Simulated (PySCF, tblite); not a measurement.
# C6H11BClN: geometry, infrared bands and NMR shifts

Aim: predict the infrared bands and NMR shifts of C6H11BClN (`CC#[N+][BH2-][C@@H]1CC[C@H]1Cl`).

Computed with tblite 0.8.0 and PySCF 2.14.0, with density-fitted response routines of our own, on a single molecule in the gas phase. Atoms count from 0, in the outputs and in this text.

## Step 1: Starting geometry

20 atoms, charge 0, multiplicity 1; geometry from: force field or distance geometry start.

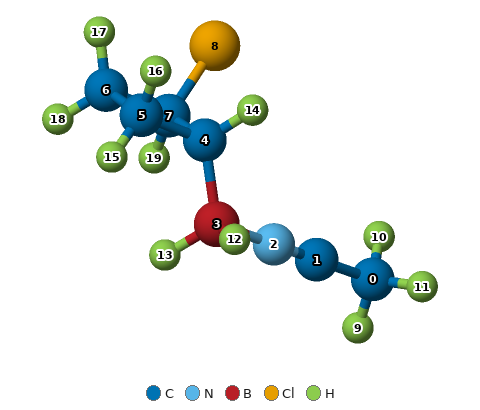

As it starts; carbon blue, nitrogen blue, boron red, chlorine amber, hydrogen green, atoms numbered.

## Step 2: Relaxing the molecule with GFN2-xTB

Job settings and geometry (Å):

```
{"job": {"kind": "relax", "xc": "GFN2-xTB", "basis": "xTB"}, "charge": 0, "multiplicity": 1}
C      3.731300     1.021100     0.528300
C      2.554600     0.303600     0.009000
N      1.647500    -0.277100    -0.381000
B      0.450800    -0.997500    -0.909100
C     -0.858000    -0.591700    -0.039100
C     -2.170400    -1.156000    -0.602000
C     -2.669800     0.261400    -0.864000
C     -1.356100     0.833500    -0.318200
Cl    -1.587400     1.773600     1.176900
H      4.342400     1.366500    -0.316900
H      3.379600     1.899500     1.115100
H      4.317000     0.349500     1.180900
H      0.632300    -2.175800    -0.783200
H      0.302800    -0.743600    -2.056800
H     -0.742300    -0.803200     1.039500
H     -2.062100    -1.742000    -1.526400
H     -2.760900    -1.673600     0.184100
H     -3.560700     0.506100    -0.241800
H     -2.807700     0.467500    -1.938400
H     -0.787800     1.388900    -1.092700
```

Started as:

```sh
> OMP_NUM_THREADS=1 python probes_run.py task.json out
```

One launch serves the whole session: the jobs run in the order shown.

**Question.** This job is followed by: GFN2-xTB harmonic vibrations, gas phase; GIAO PBE0/pcSseg-1 NMR shielding, non-relativistic, gas phase. Predict these results of the whole session: strongest single infrared mode (GFN2-xTB); zero-point energy (GFN2-xTB); 13C shifts against TMS (PBE0/pcSseg-1); 1H shifts against TMS (PBE0/pcSseg-1, means over atoms taken as alike); 15N shifts against NH3 (PBE0/pcSseg-1); 11B shifts against BF3·OEt2 (PBE0/pcSseg-1); 35Cl shifts against HCl (PBE0/pcSseg-1).

The runs gave:

| quantity | value |
| --- | --- |
| strongest single infrared mode (GFN2-xTB) | 2470 cm⁻¹, 188 km/mol |
| zero-point energy (GFN2-xTB) | 99.4 kcal/mol |
| 13C shifts against TMS (PBE0/pcSseg-1) | 120.0, 63.8, 46.6, 36.7, 22.7, 2.7 ppm |
| 1H shifts against TMS (PBE0/pcSseg-1, means over atoms taken as alike) | 4.01, 2.60, 2.42, 2.29, 1.99, 1.98, 1.95, 1.83, 1.52 ppm |
| 15N shifts against NH3 (PBE0/pcSseg-1) | 230.8 ppm |
| 11B shifts against BF3·OEt2 (PBE0/pcSseg-1) | -31.3 ppm |
| 35Cl shifts against HCl (PBE0/pcSseg-1) | 177 ppm |

What this shows: The optimisation took 102 steps and gained 0.326 eV; among the close pairs (by a distance rule), C0–C1 changed most, from 1.473 to 1.428 Å. All 54 modes are real, so the xTB geometry is a minimum. The strongest single mode, at 2470 cm⁻¹, moves mainly H12. Unscaled tight-binding wavenumbers are off by several per cent, some by more. Its intensities can rank the bands wrongly. H19 (hydrogen on an sp3 CH bonded to Cl) lies farthest downfield among hydrogen, at 4.01 ppm; its carbon carries Cl, an electronegative neighbour.

Wall-clock, with 20 atoms in the input: PBE0/pcSseg-1 NMR shielding in PySCF, 82 s, on one thread of Arm Neoverse N1. Time covers all that its run computed. The hosts were shared with other jobs.
